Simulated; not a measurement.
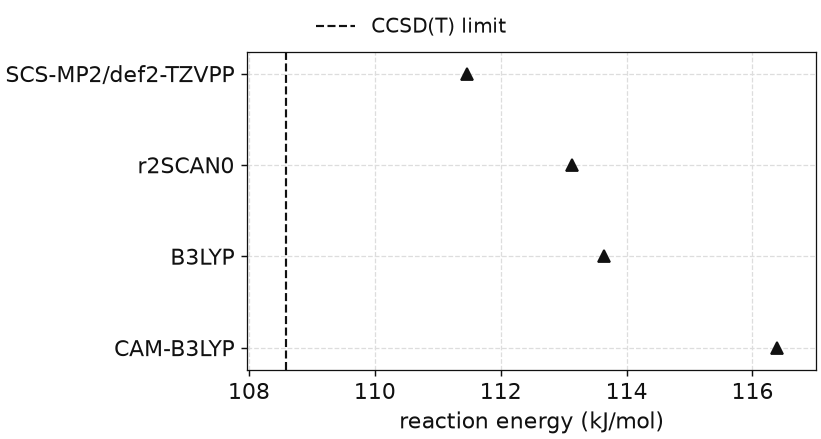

Electronic reaction energy of CH₅FSSi₂ (F[Si]1([SiH3])CS1) + H₂ ([H][H]) → CH₆SSi₂ ([SiH3][SiH]1CS1) + HF (F) (SMILES in brackets) at several levels (functionals in def2-TZVPP unless a basis is named), isolated molecules at PBE0-D4 triple-zeta geometries, minima by their frequencies, no zero-point or thermal terms. The line is frozen-core CCSD(T) at the basis limit (MP2 extrapolated from triple and quadruple zeta, plus CCSD(T) less MP2 in a smaller set). The distance of SCS-MP2/def2-TZVPP to the limit includes basis error.

What range do the values span, the line included?

From 108.6 kJ/mol (CCSD(T) limit) to 116.4 kJ/mol (CAM-B3LYP).

Which level comes closest to the line (CCSD(T) limit), and which misses most?

Closest SCS-MP2/def2-TZVPP (111.5 kJ/mol), against 108.6 kJ/mol; farthest CAM-B3LYP (116.4 kJ/mol).
